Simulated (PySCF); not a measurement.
C₆H₇ClN₂ (SMILES Clc1ccnn1C1CC1)

Input

```
{"job": {"kind": "nmr", "xc": "PBE0", "basis": "pcSseg-1"}, "charge": 0, "multiplicity": 1}
Cl     1.230564     2.716386     0.382894
C      1.422276     1.037438     0.138249
C      2.571524     0.284368     0.020444
C      2.097743    -1.018796    -0.165840
N      0.779332    -1.052474    -0.161323
N      0.368223     0.198358     0.023760
C     -1.014649     0.522660     0.079665
C     -1.952878    -0.466947     0.705033
C     -1.965044    -0.259413    -0.777645
H      3.582985     0.628156     0.062888
H      2.660658    -1.920139    -0.300856
H     -1.175083     1.581768     0.229372
H     -1.514108    -1.381173     1.071422
H     -2.771726    -0.088472     1.296535
H     -1.534158    -1.037299    -1.387631
H     -2.793256     0.264521    -1.228378
```

Launched as:

```sh
OMP_NUM_THREADS=1 python probes_run.py task.json out
```

Geometry: GFN2-xTB.

These are results of PBE0/pcSseg-1, SCF density, gas phase, non-relativistic in PySCF 2.14.0, not measurements.

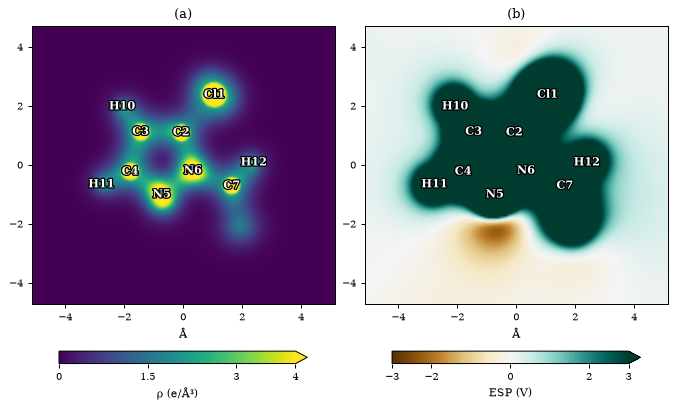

Figure 1. (a) total electron density; (b) electrostatic potential on the plane of atoms C3, C4 and H11.

### Describe what can be read from this map.

The plane passes through Cl, C, N and H nuclei. C–N (1.32 Å): ρ is about 2.6 e/Å³ halfway. N–N (1.33 Å): the density is about 2.6 e/Å³ at the midpoint. C–C (1.38 Å): ρ at the midpoint is about 2.1 e/Å³. C–Cl (1.71 Å): ρ is about 1.5 e/Å³ halfway. C–H (1.07 Å): ρ is about 2.1 e/Å³ halfway. In this plane, outside the dense part of the molecule, the potential is most negative (−2.3 V) near N5.

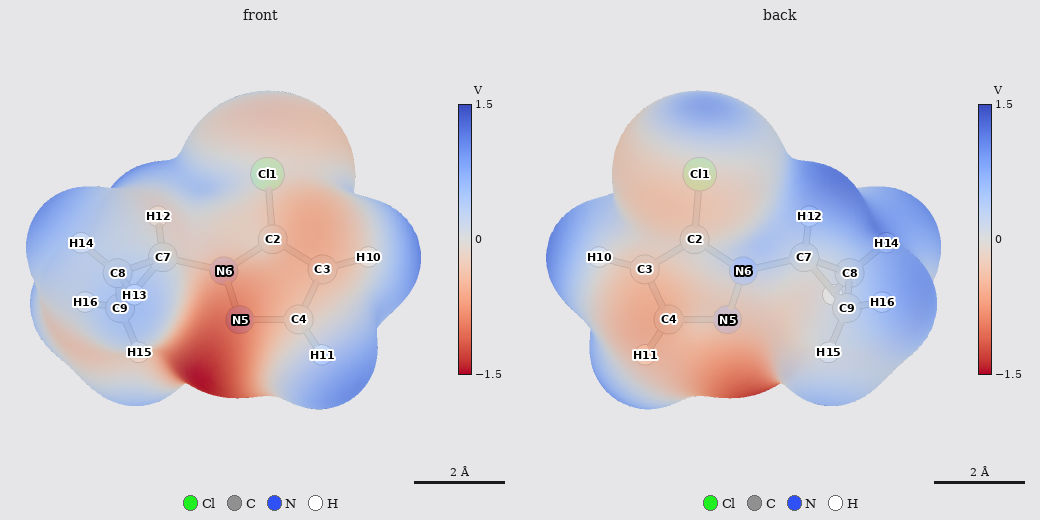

Figure 2. The molecular electrostatic potential painted on the density surface at 0.002 e/bohr³, seen from the front and from behind; the colour scale runs from red (negative) to blue (positive).

### Where is the surface potential most negative and most positive?

The most negative region (about −1.5 V, or −35 kcal/mol for a unit charge) lies over N5, the most positive (about +1.1 V, or +25 kcal/mol for a unit charge) over C7, C8, C9 and H12. Cl1 shows a σ-hole: about +0.8 V, or +18 kcal/mol for a unit charge at the tip opposite its bond, against about 0.0 V on its flanks. N5 is a likely acceptor of a hydrogen bond.

### What dipole moment does the calculation give?

Its dipole moment is 0.94 D.

Run time: the PBE0/pcSseg-1 NMR shielding run behind this (16 atoms in its input) took 41 s of wall time on one thread of Arm Neoverse V1, with a peak memory of 0.85 GiB. The host was shared with other jobs.
